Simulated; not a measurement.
# What Li2TeH2O (built on the sites of a database entry of LiHO) distorts into, part 2 of 3

Aim: this structure of Li2TeH2O (built on the sites of a database entry of LiHO) is to be tested for unstable modes, and one is followed downhill.

DFT PBEsol, scalar-relativistic, plane waves, PAW.

So far, highest frequency on the path or at a solved wavevector (cm⁻¹): step 2 (response at finite wavevector) 3565. Also lowest frequency on the path (cm⁻¹): step 2 -314.

The structure was built from a prototype and need not be the compound's stable phase.

### 4. The mode frozen in, largest atomic shift 0.32 Å

The atoms are moved along the unstable eigenvector, the largest shift by 0.32 Å, with the cell fixed.

Contents of input.yaml:

```yaml
crystal:
  lattice:
    - [4.244766006, 0.0, 0.0]
    - [0.0, 4.244766006, 0.0]
    - [0.0, 0.0, 4.2805578995]
  atoms:
    - { symbol: Li, position: [0.0009618902, 0.0037895452, 0.1464530351] }
    - { symbol: Li, position: [0.5037895452, 0.5009618902, 0.1464530351] }
    - { symbol: H, position: [0.0078311561, 0.5078311561, 0.4478791557] }
    - { symbol: H, position: [0.5533066298, 0.0533066298, 0.323172483] }
    - { symbol: O, position: [0.0031390851, 0.5031390851, 0.2185863985] }
    - { symbol: Te, position: [0.4988650151, -0.0011349849, 0.7174558926] }
kpoints:
  mp_grid: { grid: [8, 8, 8] }
hamiltonian:
  xc: pbesol
scf:
  occupations: { method: gaussian, width: 0.01 }
output:
  forces: true
  stress: true
  eigenvalues: true
```

Launch:

```
$ dft run input.yaml --threads 8 --pin off --max-ram 14336MiB --backend cpu --events-out ev --progress --plain --runs-dir out
```

Numbers of over 12 decimals in the logs are rounded to 6 here.

The log of the run:

```text
[...]
Crystal: 6 atoms, lattice volume = 77.127 Å³
Basis set: ecut = 420 eV, 1511 PW (Γ), exchange–correlation on 60×60×60 points (8 copies of the dense FFT grid, shifted against one another)
Bands: 21, of which v1, the nominal top of the filled ones, is band 15 counted from 1 (14 counted from 0)
Symmetry: 2 space group operations
[...]
k-points: 150 of 512 (time reversal used)
[...]
k-point 0: bands = [... 11 lower, 1.4406, 1.6264, 4.2665, 4.3771, 5.1711, 8.1746, 9.7153, 12.5669, ... 1 higher]
  k-point 1: bands = [... 11 lower, 1.4846, 1.5438, 4.2732, 4.3710, 5.8976, 8.3866, 9.6739, 11.7365, ... 1 higher]
  k-point 2: bands = [... 11 lower, 1.5840, 1.5963, 4.2680, 4.3515, 7.3075, 8.9770, 9.5773, 10.8416, ... 1 higher]
  k-point 149: bands = [... 11 lower, 1.7403, 1.7671, 2.4321, 2.4617, 9.0476, 9.7863, 9.8987, 11.7337, ... 1 higher]
[key lines of the parts left out:]
SCF converged after 7 iterations
Free energy (F): -7902.175116 eV
Fermi energy:    4.717588 eV
P = ⅓ Tr σ = -0.3726 GPa (-3.726 kbar)
```

The job ended after 1.1 s (8 threads of AMD EPYC 9R45, shared host; peak memory 0.7 GiB; 7.1 s of CPU time).

Numbers from this step:

```yaml
pressure: -0.3726 GPa
gap_on_the_k_mesh: 0.2450 eV
energy_from_the_undistorted_cell: -1.547 meV/atom
```

The energy, extrapolated to zero smearing, is -1.55 meV/atom against the undistorted cell.

The run ends at a pressure of -0.37 GPa, with forces up to 0.37 eV/Å.

### 5. Energy along the mode, all amplitudes (two of the runs are shown above)

An imaginary frequency means negative curvature, so the energy should fall and then rise again as anharmonic terms take over.

This step gave:

- depth at the lowest point sampled: 1.547 meV/atom
- largest atomic shift at that point: 0.32 Å

Energy from the parent against largest atomic shift:

```csv
largest atomic shift (Å),energy from the parent (meV/atom)
0.000,0
0.040,-0.056
0.080,-0.216
0.140,-0.607
0.220,-1.22
0.320,-1.55
0.450,0.183
0.600,7.52
```

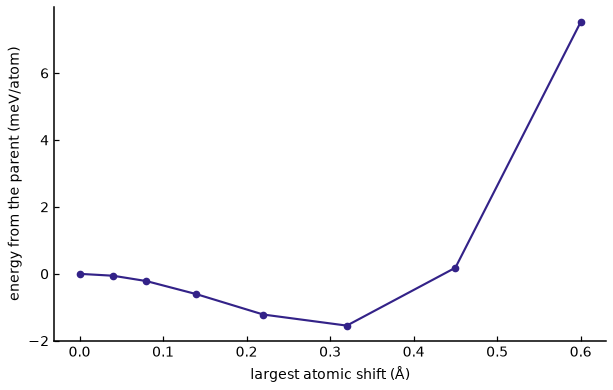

Energy from the parent against largest atomic shift.

Displacement at unit largest shift by atom:

```csv
atom,x (Å),y (Å),z (Å),size
Li1,0.013,0.050,0.000,0.052
Li2,0.050,0.013,0.000,0.052
H3,0.104,0.104,0.000,0.147
H4,0.707,0.707,0.000,1.000
O5,0.042,0.042,0.000,0.059
Te6,-0.015,-0.015,0.000,0.021
```

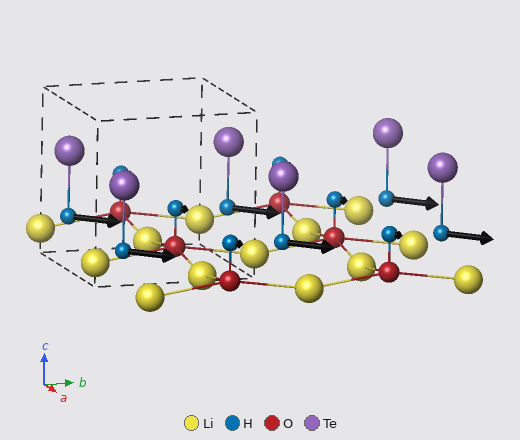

Displacement at unit largest shift as arrows, the longest 1.000 Å. 2×2×1 cells are drawn. Some periodic images of atoms are drawn too.

The lowest of the steps tried is at 0.32 Å, 1.55 meV/atom below the parent; the bottom of the well need not coincide with a step.

### 6. Relaxation from the frozen mode

Starting from the lowest point found, all atoms and the cell are let go, so that strain and other modes of the same symmetry can join in.

Edit input.yaml of step 4 so:

```diff
@@ -22 +22,6 @@
   eigenvalues: true
+relax:
+  adjacent_minimum: "off"
+  f_tol: 0.002
+  max_steps: 120
+  cell: { stress_tol: 0.03 }
```

The log of the run:

```text
[...]
Crystal: 6 atoms, lattice volume = 77.127 Å³
Basis set: ecut = 420 eV, 1511 PW (Γ), exchange–correlation on 60×60×60 points (8 copies of the dense FFT grid, shifted against one another)
Bands: 21, of which v1, the nominal top of the filled ones, is band 15 counted from 1 (14 counted from 0)
Symmetry: 2 space group operations
[...]
k-points: 150 of 512 (time reversal used)
[...]
SCF iter   1: F=—  HF=-7902.188709 eV  |F-HF|=—  |Δ(HF+E_count)|=         —  Δρ=7.43e-3  dr2=3.90e-2  ethr=1.77e-3  ⟨swp⟩=7.0  Hψ=17472  notcnv=0
[...]
SCF iter   7: F=-7902.175116 eV  HF=-7902.175116 eV  |F-HF|=3.94e-8  |Δ(HF+E_count)|=   2.76e-7  Δρ=8.35e-6  dr2=5.84e-8  ethr=3.33e-10  ⟨swp⟩=10.3  Hψ=16155  notcnv=0
SCF 1 converged in 7 iterations: F = -7902.175116 eV  dr2 = 5.84e-8
[...]
relax step   1: F+E_penalty+E_count = -7902.17511627 eV  Δ(F+E_penalty+E_count) = +0.000e0 eV  max|allowed force component| = 3.263e-1 eV/Å  Δτ_max = 0.0000 Å  P = -0.373 GPa  Ω = 77.127 Å³  (7 SCF iters, dr2 threshold 1.00e-7 eV, accepted)
Crystal: 6 atoms, lattice volume = 76.635 Å³
Basis set: ecut = 420 eV, 1493 PW (Γ), exchange–correlation on 60×60×60 points (8 copies of the dense FFT grid, shifted against one another)
[...]
SCF iter   6: F=-7902.191874 eV  HF=-7902.191874 eV  |F-HF|=2.23e-7  |Δ(HF+E_count)|=   4.12e-6  Δρ=2.48e-5  dr2=4.17e-7  ethr=2.00e-9  ⟨swp⟩=4.3  Hψ=14499  notcnv=0
SCF 2 converged in 6 iterations: F = -7902.191874 eV  dr2 = 4.17e-7
relax step   2: F+E_penalty+E_count = -7902.19187383 eV  Δ(F+E_penalty+E_count) = -1.676e-2 eV  max|allowed force component| = 1.670e-1 eV/Å  Δτ_max = 0.1940 Å  P = +0.258 GPa  Ω = 76.635 Å³  energy of the carried Pulay correction = +7.513e-4 eV  (6 SCF iters, dr2 threshold 6.00e-7 eV, accepted)
Crystal: 6 atoms, lattice volume = 77.471 Å³
Basis set: ecut = 420 eV, 1503 PW (Γ), exchange–correlation on 60×60×60 points (8 copies of the dense FFT grid, shifted against one another)
[...]
SCF iter   6: F=-7902.212414 eV  HF=-7902.212414 eV  |F-HF|=2.28e-8  |Δ(HF+E_count)|=   8.77e-7  Δρ=2.20e-5  dr2=3.93e-7  ethr=2.00e-9  ⟨swp⟩=4.5  Hψ=14009  notcnv=0
SCF 3 converged in 6 iterations: F = -7902.212414 eV  dr2 = 3.93e-7
relax step   3: F+E_penalty+E_count = -7902.21241359 eV  Δ(F+E_penalty+E_count) = -2.054e-2 eV  max|allowed force component| = 7.496e-2 eV/Å  Δτ_max = 0.0962 Å  P = -0.063 GPa  Ω = 77.471 Å³  energy of the carried Pulay correction = -5.223e-4 eV  (6 SCF iters, dr2 threshold 6.00e-7 eV, accepted)
[... from here on, the SCF cycles and remarks between the steps are left out ...]
relax step   4: F+E_penalty+E_count = -7902.23557796 eV  Δ(F+E_penalty+E_count) = -2.316e-2 eV  max|allowed force component| = 3.390e-1 eV/Å  Δτ_max = 0.1720 Å  P = -0.402 GPa  Ω = 78.242 Å³  energy of the carried Pulay correction = -1.686e-3 eV  (6 SCF iters, dr2 threshold 6.00e-7 eV, accepted)
relax step   5: F+E_penalty+E_count = -7902.27457963 eV  Δ(F+E_penalty+E_count) = -3.900e-2 eV  max|allowed force component| = 5.559e-1 eV/Å  Δτ_max = 0.1962 Å  P = -0.631 GPa  Ω = 78.667 Å³  energy of the carried Pulay correction = -2.321e-3 eV  (6 SCF iters, dr2 threshold 6.00e-7 eV, accepted)
relax step   6: F+E_penalty+E_count = -7902.34607300 eV  Δ(F+E_penalty+E_count) = -7.149e-2 eV  max|allowed force component| = 3.076e-1 eV/Å  Δτ_max = 0.1950 Å  P = -0.222 GPa  Ω = 78.637 Å³  energy of the carried Pulay correction = -2.277e-3 eV  (6 SCF iters, dr2 threshold 6.00e-7 eV, accepted)
relax step   7: F+E_penalty+E_count = -7902.41806313 eV  Δ(F+E_penalty+E_count) = -7.199e-2 eV  max|allowed force component| = 4.742e-1 eV/Å  Δτ_max = 0.1952 Å  P = -0.523 GPa  Ω = 78.708 Å³  energy of the carried Pulay correction = -2.383e-3 eV  (6 SCF iters, dr2 threshold 6.00e-7 eV, accepted)
relax step   8: F+E_penalty+E_count = -7902.50019934 eV  Δ(F+E_penalty+E_count) = -8.214e-2 eV  max|allowed force component| = 3.816e-1 eV/Å  Δτ_max = 0.1963 Å  P = +0.329 GPa  Ω = 78.126 Å³  energy of the carried Pulay correction = -1.512e-3 eV  (6 SCF iters, dr2 threshold 6.00e-7 eV, accepted)
relax step   9: F+E_penalty+E_count = -7902.53709442 eV  Δ(F+E_penalty+E_count) = -3.690e-2 eV  max|allowed force component| = 5.087e-1 eV/Å  Δτ_max = 0.1954 Å  P = -1.067 GPa  Ω = 78.052 Å³  energy of the carried Pulay correction = -1.400e-3 eV  (6 SCF iters, dr2 threshold 6.00e-7 eV, accepted)
relax step  10: F+E_penalty+E_count = -7902.58081270 eV  Δ(F+E_penalty+E_count) = -4.372e-2 eV  max|allowed force component| = 4.372e-1 eV/Å  Δτ_max = 0.1950 Å  P = -0.453 GPa  Ω = 77.499 Å³  energy of the carried Pulay correction = -5.647e-4 eV  (7 SCF iters, dr2 threshold 6.00e-7 eV, accepted)
relax step  11: F+E_penalty+E_count = -7902.65377426 eV  Δ(F+E_penalty+E_count) = -7.296e-2 eV  max|allowed force component| = 6.065e-1 eV/Å  Δτ_max = 0.2000 Å  P = +0.809 GPa  Ω = 76.628 Å³  energy of the carried Pulay correction = +7.632e-4 eV  (6 SCF iters, dr2 threshold 6.00e-7 eV, accepted)
relax step  12: F+E_penalty+E_count = -7902.68010923 eV  Δ(F+E_penalty+E_count) = -2.633e-2 eV  max|allowed force component| = 7.019e-1 eV/Å  Δτ_max = 0.1917 Å  P = +0.532 GPa  Ω = 76.964 Å³  energy of the carried Pulay correction = +2.490e-4 eV  (6 SCF iters, dr2 threshold 6.00e-7 eV, accepted)
relax step  13: F+E_penalty+E_count = -7902.71275759 eV  Δ(F+E_penalty+E_count) = -3.265e-2 eV  max|allowed force component| = 5.566e-1 eV/Å  Δτ_max = 0.2000 Å  P = -0.092 GPa  Ω = 76.835 Å³  energy of the carried Pulay correction = +4.464e-4 eV  (7 SCF iters, dr2 threshold 6.00e-7 eV, accepted)
relax step  14: F+E_penalty+E_count = -7902.72432939 eV  Δ(F+E_penalty+E_count) = -1.157e-2 eV  max|allowed force component| = 2.171e-1 eV/Å  Δτ_max = 0.0784 Å  P = +0.076 GPa  Ω = 77.143 Å³  energy of the carried Pulay correction = -2.396e-5 eV  (6 SCF iters, dr2 threshold 6.00e-7 eV, accepted)
relax step  15: F+E_penalty+E_count = -7902.72629563 eV  Δ(F+E_penalty+E_count) = -1.966e-3 eV  max|allowed force component| = 1.905e-2 eV/Å  Δτ_max = 0.0360 Å  P = +0.049 GPa  Ω = 77.215 Å³  energy of the carried Pulay correction = -1.332e-4 eV  (5 SCF iters, dr2 threshold 6.00e-7 eV, accepted)
relax step  16: F+E_penalty+E_count = -7902.72631588 eV  Δ(F+E_penalty+E_count) = -2.026e-5 eV  max|allowed force component| = 1.729e-3 eV/Å  Δτ_max = 0.0061 Å  P = +0.016 GPa  Ω = 77.332 Å³  energy of the carried Pulay correction = -3.121e-4 eV  (5 SCF iters, dr2 threshold 4.61e-8 eV, accepted)
relax step  17: F+E_penalty+E_count = -7902.72629497 eV  Δ(F+E_penalty+E_count) = +2.091e-5 eV  max|allowed force component| = 2.979e-3 eV/Å  Δτ_max = 0.0008 Å  P = +0.007 GPa  Ω = 77.353 Å³  energy of the carried Pulay correction = -3.440e-4 eV  (5 SCF iters, dr2 threshold 6.57e-9 eV, accepted)
relax step  18: F+E_penalty+E_count = -7902.72628227 eV  Δ(F+E_penalty+E_count) = +1.270e-5 eV  max|allowed force component| = 3.447e-4 eV/Å  Δτ_max = 0.0004 Å  P = +0.002 GPa  Ω = 77.362 Å³  energy of the carried Pulay correction = -3.574e-4 eV  (5 SCF iters, dr2 threshold 5.54e-10 eV, accepted)
relax step  19: F+E_penalty+E_count = -7902.73653818 eV  Δ(F+E_penalty+E_count) = -1.026e-2 eV  max|allowed force component| = 1.380e-2 eV/Å  Δτ_max = 0.0000 Å  P = +0.153 GPa  Ω = 77.362 Å³  stress off target by 5.33e-1 GPa  SCF on the basis re-selected at this cell (its energy is not comparable with the rows above)  (7 SCF iters)
relax step  20: F+E_penalty+E_count = -7902.73786614 eV  Δ(F+E_penalty+E_count) = -1.328e-3 eV  max|allowed force component| = 8.479e-3 eV/Å  Δτ_max = 0.0098 Å  P = +0.038 GPa  Ω = 77.877 Å³  energy of the carried Pulay correction = -6.344e-4 eV  (5 SCF iters, dr2 threshold 6.00e-7 eV, accepted)
relax step  21: F+E_penalty+E_count = -7902.73780379 eV  Δ(F+E_penalty+E_count) = +6.236e-5 eV  max|allowed force component| = 3.447e-3 eV/Å  Δτ_max = 0.0079 Å  P = -0.033 GPa  Ω = 78.212 Å³  energy of the carried Pulay correction = -1.064e-3 eV  (6 SCF iters, dr2 threshold 8.61e-8 eV, accepted)
relax step  22: F+E_penalty+E_count = -7902.73797742 eV  Δ(F+E_penalty+E_count) = -1.736e-4 eV  max|allowed force component| = 2.667e-3 eV/Å  Δτ_max = 0.0034 Å  P = -0.003 GPa  Ω = 78.116 Å³  energy of the carried Pulay correction = -9.058e-4 eV  (6 SCF iters, dr2 threshold 6.30e-9 eV, accepted)
relax step  23: F+E_penalty+E_count = -7902.73797481 eV  Δ(F+E_penalty+E_count) = +2.603e-6 eV  max|allowed force component| = 6.167e-4 eV/Å  Δτ_max = 0.0014 Å  P = -0.001 GPa  Ω = 78.120 Å³  energy of the carried Pulay correction = -9.129e-4 eV  (6 SCF iters, dr2 threshold 4.45e-10 eV, accepted)
relax step  24: F+E_penalty+E_count = -7902.73907884 eV  Δ(F+E_penalty+E_count) = -1.104e-3 eV  max|allowed force component| = 1.008e-3 eV/Å  Δτ_max = 0.0000 Å  P = +0.000 GPa  Ω = 78.120 Å³  stress off target by 3.94e-2 GPa  SCF on the basis re-selected at this cell (its energy is not comparable with the rows above)  (6 SCF iters)
relax step  25: F+E_penalty+E_count = -7902.73904923 eV  Δ(F+E_penalty+E_count) = +2.961e-5 eV  max|allowed force component| = 2.991e-3 eV/Å  Δτ_max = 0.0027 Å  P = -0.000 GPa  Ω = 78.172 Å³  energy of the carried Pulay correction = -4.867e-5 eV  (6 SCF iters, dr2 threshold 3.88e-9 eV, accepted)
relax step  26: F+E_penalty+E_count = -7902.73905178 eV  Δ(F+E_penalty+E_count) = -2.552e-6 eV  max|allowed force component| = 4.447e-3 eV/Å  Δτ_max = 0.0011 Å  P = -0.003 GPa  Ω = 78.170 Å³  energy of the carried Pulay correction = -4.620e-5 eV  (6 SCF iters, dr2 threshold 5.59e-10 eV, accepted)
relax step  27: F+E_penalty+E_count = -7902.73907149 eV  Δ(F+E_penalty+E_count) = -1.971e-5 eV  max|allowed force component| = 2.337e-3 eV/Å  Δτ_max = 0.0015 Å  P = +0.001 GPa  Ω = 78.160 Å³  energy of the carried Pulay correction = -2.818e-5 eV  (6 SCF iters, dr2 threshold 1.24e-9 eV, accepted)
relax step  28: F+E_penalty+E_count = -7902.73906945 eV  Δ(F+E_penalty+E_count) = +2.039e-6 eV  max|allowed force component| = 3.319e-4 eV/Å  Δτ_max = 0.0006 Å  P = +0.000 GPa  Ω = 78.160 Å³  energy of the carried Pulay correction = -3.212e-5 eV  (6 SCF iters, dr2 threshold 3.41e-10 eV, accepted)
[...]
SCF iter   7: F=-7902.739102 eV  HF=-7902.739102 eV  |F-HF|=3.64e-12  |Δ(HF+E_count)|=  1.09e-11  Δρ=6.78e-8  dr2=2.41e-12  ethr=1.00e-12  ⟨swp⟩=5.5  Hψ=11822  notcnv=0
SCF 29 converged in 7 iterations: F = -7902.739102 eV  dr2 = 2.41e-12
relax step  29: F+E_penalty+E_count = -7902.73910190 eV  Δ(F+E_penalty+E_count) = -3.245e-5 eV  max|allowed force component| = 3.265e-4 eV/Å  Δτ_max = 0.0000 Å  P = -0.000 GPa  Ω = 78.160 Å³  stress off target by 4.25e-3 GPa  SCF on the basis re-selected at this cell (its energy is not comparable with the rows above)  (7 SCF iters)
[...]
SCF converged after 7 iterations
Free energy (F): -7902.739102 eV
[...]
Internal energy: -7902.739102 eV  (E = F + TS)
E sigma→0 (E₀):  -7902.739102 eV
Fermi energy:    5.206853 eV
[...]
--- Forces (eV/Å), atoms counted from 1 ---
  atom   1  Li    -0.00011144    -0.00020602    -0.00005515
  atom   2  Li    -0.00020602    -0.00011144    -0.00005515
  atom   3  H     -0.00008750    -0.00008750    -0.00028854
  atom   4  H     -0.00002404    -0.00002404     0.00011320
  atom   5  O      0.00032669     0.00032669     0.00029863
  atom   6  Te     0.00010351     0.00010351    -0.00001344
  max |Σ_I F_I| component: 1.21e-6 eV/Å
--- Stress (GPa, compression-positive) ---
       -0.002331      -0.000050       0.000088
       -0.000050      -0.002331       0.000088
        0.000088       0.000088       0.004249
  P = ⅓ Tr σ = -0.0001 GPa (-0.001 kbar)
--- Band table (eV; the first three rows and the last of 150) ---
  k-point 0: bands = [... 11 lower, 1.1621, 2.0761, 3.2253, 4.8543, 6.9149, 7.7301, 9.6184, 12.2686, ... 2 higher]
  k-point 1: bands = [... 11 lower, 1.1774, 2.0010, 2.9869, 4.8422, 7.0023, 8.2034, 9.5766, 11.9859, ... 2 higher]
  k-point 2: bands = [... 11 lower, 1.2151, 1.7851, 2.5098, 4.8117, 7.2845, 9.3222, 9.4831, 11.5909, ... 2 higher]
  k-point 149: bands = [... 11 lower, 1.3492, 1.3870, 2.2015, 2.2250, 6.6430, 10.0725, 10.2585, 11.0795, ... 2 higher]
--- Relaxed structure (26 steps of the walk, 26 accepted, 3 SCFs on fresh bases) ---
  F+E_penalty+E_count = -7902.73910190 eV   max|allowed force component| = 3.265e-4 eV/Å   (the final SCF, on the basis selected at the relaxed cell)
  cell:  # Å, volume = 78.1602 Å³
    - [4.042712, -0.047459, -0.015413]
    - [-0.047459, 4.042712, -0.015413]
    - [-0.015543, -0.015543, 4.783114]
  atoms:
    - { symbol: Li, position: [-0.022632, -0.031695, 0.090198] }
    - { symbol: Li, position: [0.468305, 0.477368, 0.090198] }
    - { symbol: H, position: [-0.037057, 0.462943, 0.354521] }
    - { symbol: H, position: [0.741994, 0.241994, 0.684609] }
    - { symbol: O, position: [-0.030681, 0.469319, 0.149786] }
    - { symbol: Te, position: [0.447964, -0.052036, 0.630688] }
```

Run time: 30 s. Hardware: 8 threads; peak memory 0.77 GiB; 3.6 min of CPU time.

Relaxation path (22 of 29):

```csv
step,energy less that of the first step (eV),largest force component (eV/Å),pressure (GPa),volume (Å³)
1,0.0000,0.3263,-0.37,77.13
2,-0.0168,0.1670,0.26,76.64
4,-0.0605,0.3390,-0.40,78.24
5,-0.0995,0.5559,-0.63,78.67
6,-0.1710,0.3076,-0.22,78.64
8,-0.3251,0.3816,0.33,78.13
9,-0.3620,0.5087,-1.07,78.05
10,-0.4057,0.4372,-0.45,77.50
12,-0.5050,0.7019,0.53,76.96
13,-0.5376,0.5566,-0.09,76.83
14,-0.5492,0.2171,0.08,77.14
16,-0.5512,0.0017,0.02,77.33
17,-0.5512,0.0030,0.01,77.35
18,-0.5512,0.0003,0.00,77.36
20,-0.5628,0.0085,0.04,77.88
21,-0.5627,0.0034,-0.03,78.21
22,-0.5629,0.0027,0.00,78.12
24*,-0.5640,0.0010,0.00,78.12
25,-0.5639,0.0030,0.00,78.17
26,-0.5639,0.0044,0.00,78.17
28,-0.5640,0.0003,0.00,78.16
29*,-0.5640,0.0003,0.00,78.16
```

Relaxation steps marked * repeat the geometry before them on a plane-wave basis chosen anew for their cell, so energy and pressure can jump there. Other such steps can lie between the rows shown.

Forces are held to the 2 operations that the run works with; a distortion that breaks them can't arise in this run.

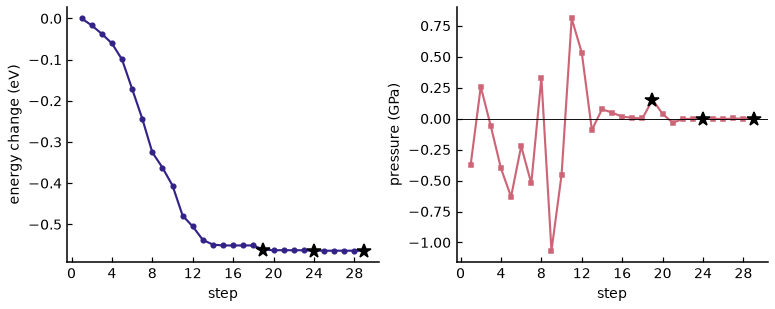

Energy and pressure along the relaxation. Stars mark steps on a basis chosen anew.

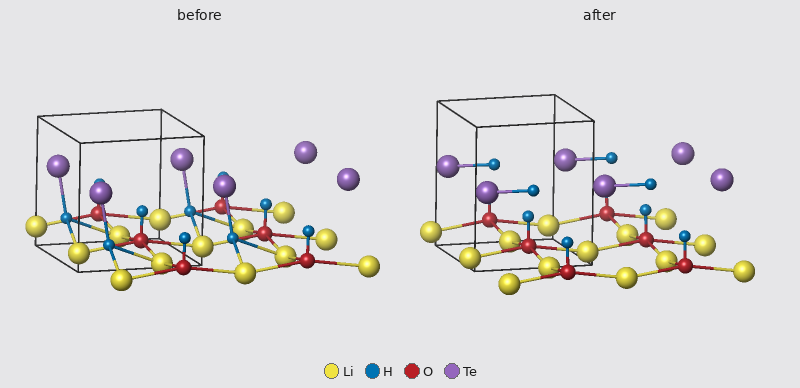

The structure before and after the relaxation, drawn at the same scale. Bonds to atoms that aren't drawn are left out.

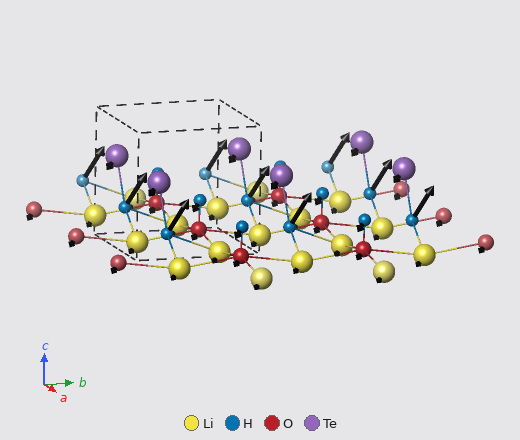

Displacements in the relaxation, scaled, measured against the changing cell; the longest in the cell stands for 2.02 Å. 2×2×1 cells are drawn. Some periodic images of atoms are drawn too.

```csv
cell as run,before,after,change
a (Å),4.245,4.043,-4.8 %
b (Å),4.245,4.043,-4.8 %
c (Å),4.281,4.783,+11.7 %
α (°),90.00,90.40,+0.4 %
β (°),90.00,90.40,+0.4 %
γ (°),90.00,91.34,+1.5 %
volume (Å³/atom),12.85,13.03,+1.3 %
```

The atoms that moved most (Å, as changes of fractional coordinates times the final cell):

```csv
atom,dx,dy,dz,length
H4,0.748,0.748,1.723,2.022
H3,-0.178,-0.178,-0.445,0.511
Te6,-0.202,-0.202,-0.413,0.503
O5,-0.134,-0.134,-0.328,0.379
Li1,-0.093,-0.141,-0.268,0.317
Li2,-0.141,-0.093,-0.268,0.317
```

This step gave:

```
pressure          : -1.38e-4 GPa
gap on the k-mesh : 0.7051 eV
volume per atom   : 13.03 Å³
```

The distorted start has space group Cm; the relaxation ends in Cm.

[end of part 2 of 3]

[Logs are printed without paths, hosts, clocks, repeated set-up lines and the standing remarks that a program may print on its own settings, such as how far it seeks lower states.]

[Hosts, paths, dates, database ids (printed as entryN), source tags and the programs' standing remarks are cut or masked in the printed files.]
